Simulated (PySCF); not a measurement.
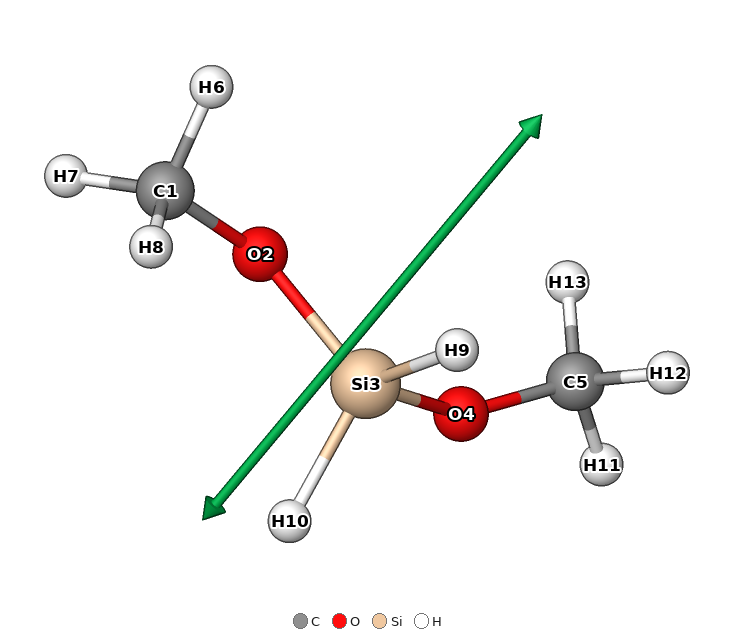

The double arrow shows the direction of the transition dipole to excited singlet state 2 (its length means nothing). Geometry: a frame of a GFN2-xTB molecular-dynamics simulation, not a minimum. Method: TDDFT PBE0/def2-SVPD, vertical, gas phase, core orbitals frozen in the response (PySCF 2.14.0).

**Where does the transition lie, and how strong is it?**

7.23 eV (171 nm), oscillator strength 0.046, mainly HOMO → LUMO+1 (weight 0.85); transition dipole 1.30 D.

Run time: the TDDFT PBE0/def2-SVPD run behind this (13 atoms in its input) needed 27 s on one thread of Intel Xeon at 2.7 GHz, with a peak memory of 0.73 GiB. The host was shared with other jobs, which can slow a run.
